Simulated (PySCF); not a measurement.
# Single-point calculation of GeH$_{4}$O$_{3}$

The run: single-point calculation of GeH$_{4}$O$_{3}$, SMILES [OH][GeH]([OH])[OH]. Method and program: wB97X-V/6-311G**, RKS (PySCF 2.14.0).

The geometry comes from this level: PBE0-D4/def2-TZVP.

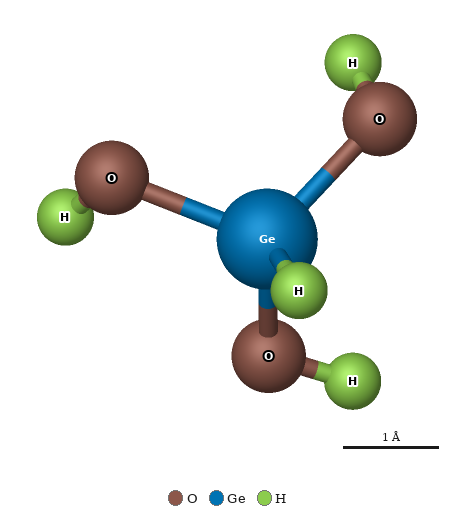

Figure 1. The structure as given in the input (ball-and-stick view, seen at a tilt). Sticks mark near contacts. Bond lengths as drawn: Ge–H 1.53 Å, Ge–O 1.76 to 1.77 Å and H–O 0.96 Å.

Input (calc.py):
```python
from pyscf import gto, dft

molecule = gto.M(
    atom='start.xyz',
    max_memory=1860,
    basis='6-311g**',
    verbose=3,
)

mf = dft.RKS(molecule)
mf.xc = 'wb97x-v'
mf.nlcgrids.level = 1
mf.grids.level = 4
mf.conv_tol = 1e-10
mf.kernel()
if not mf.converged:
    mf = mf.newton().run(mf.mo_coeff, mf.mo_occ)

e_tot = mf.e_tot
print(f'total energy: {e_tot:.8f} hartree')
```

File start.xyz:
```
8
GeH4O3
O     -0.509900     1.381900    -0.857300
Ge    -0.081800     0.219700     0.399600
O      1.454700    -0.577700     0.022700
O     -1.224400    -1.120100     0.418300
H     -0.822900     0.956900    -1.660100
H     -0.071800     1.000900     1.710800
H      2.134400     0.027000    -0.283400
H     -0.786000    -1.945600     0.193700
```

Run on 1 thread of Arm Neoverse V1, 24 GiB of memory available, shared host.

Run as:
```bash
OMP_NUM_THREADS=1 python calc.py
```

What the program printed:
```
converged SCF energy = -2304.91243184387
total energy: -2304.91243184 hartree
```

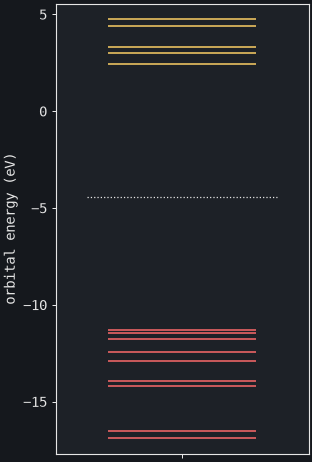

Figure 2. Orbital energies near the frontier; the dotted line parts filled from empty levels, and levels within 0.02 eV of each other stand side by side. Highest filled −11.28 eV, lowest empty 2.42 eV, 13.70 eV apart.

Key numbers:

```tsv
quantity	value
outcome	converged
total energy	−2304.912432 hartree
basis functions	122
HOMO	−11.28 eV
LUMO	2.42 eV
dipole moment	1.61 D
wall time	2 min
peak memory	0.69 GiB
```
